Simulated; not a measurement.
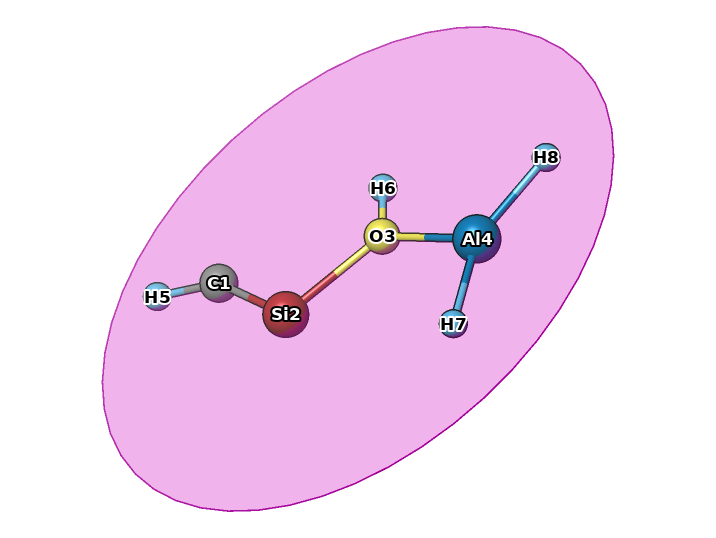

A disc through the centre of mass is drawn in. Depth is shown by fading: the farther an atom, the more it takes the colour of the background. Charge +1, singlet. Computed geometry: PBE0-D4/def2-TZVP optimisation. No frequency run is at hand to confirm it as a minimum.

> Is the plane of the disc a mirror plane of the structure?

Yes. The reflection leaves C1, Si2, O3, Al4, H5, H6, H7, H8 in place. The point group is Cs.

Cost: the PBE0-D4/def2-TZVP run behind this (8 atoms in its input) took 24 s of wall time on 2 threads of Intel Xeon 6975P-C. The host was shared, and the program was a development build.
